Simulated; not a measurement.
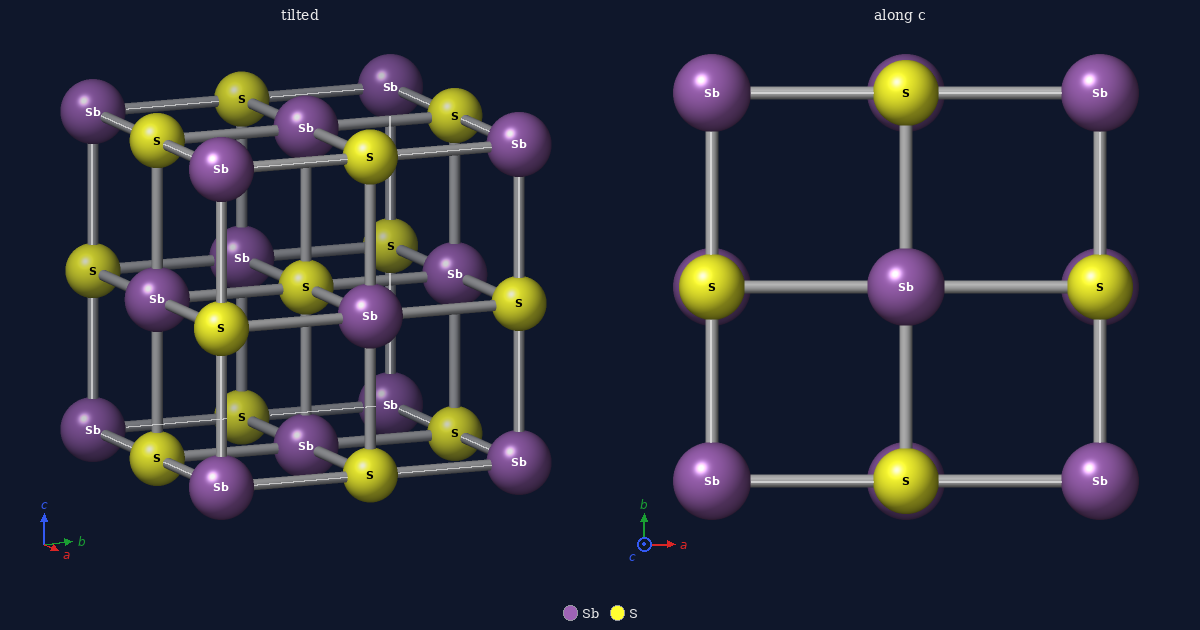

View slightly off an axis and along the c axis, drawn as a ball-and-stick model. Lines trace the edges of the conventional unit cell. Cell: a = 5.78 Å, b = 5.78 Å, c = 5.78 Å, α = 90.00°, β = 90.00°, γ = 90.00°.

The structure was taken from a random cell made by a generator, so it need not be a real form of the compound. Earlier steps of the study may have refined or changed the cell and positions. It was run through an electronic-structure code as a DFT input.

> What structure is drawn here?

The formula is SbS. Its lattice is face-centred cubic, its space group Fm-3m (No. 225). Structure type: rock salt (NaCl type). Atoms per cell: 8 (4 Sb, 4 S). The neighbours of Sb are six S in an octahedral arrangement at about 2.9 Å. Each S has six Sb in an octahedral arrangement at about 2.9 Å. The bonds build a three-dimensional framework.

Computational set-up: DFT PBE, scalar-relativistic, plane waves, PAW, a kinetic-energy cutoff of 420 eV, k-points about 0.11 Å⁻¹ apart, Gaussian smearing of 0.1 eV, no spin polarisation.

> How large a gap does the method give, if there is one?

A metal: bands cross the Fermi level.

> How are the electrons shared out in a Bader analysis?

Sb +0.78 e; S -0.78 e.

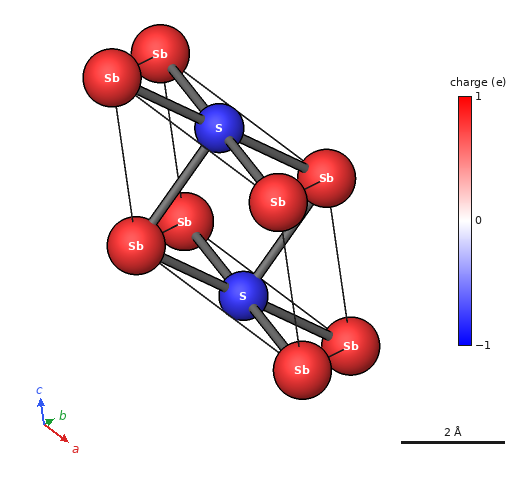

The atoms coloured by those charges. The run's cell of 2 atoms is drawn, so axes and origin can differ from the first picture.

> Does the calculation find this structure at rest?

Yes. All forces vanish to within 0.01 eV/Å. The pressure is 0.0 GPa, close to zero.

The PBE single point behind this (2 atoms in its input) took 1.7 min on one thread of AMD EPYC (Zen 3), with a peak memory of 0.86 GiB. Command: `dft run input.yaml --threads 1 --pin off --max-ram 2560MiB --backend cpu --events-out ev --progress --plain --runs-dir out`. The host was shared with other jobs. The program was a development build.
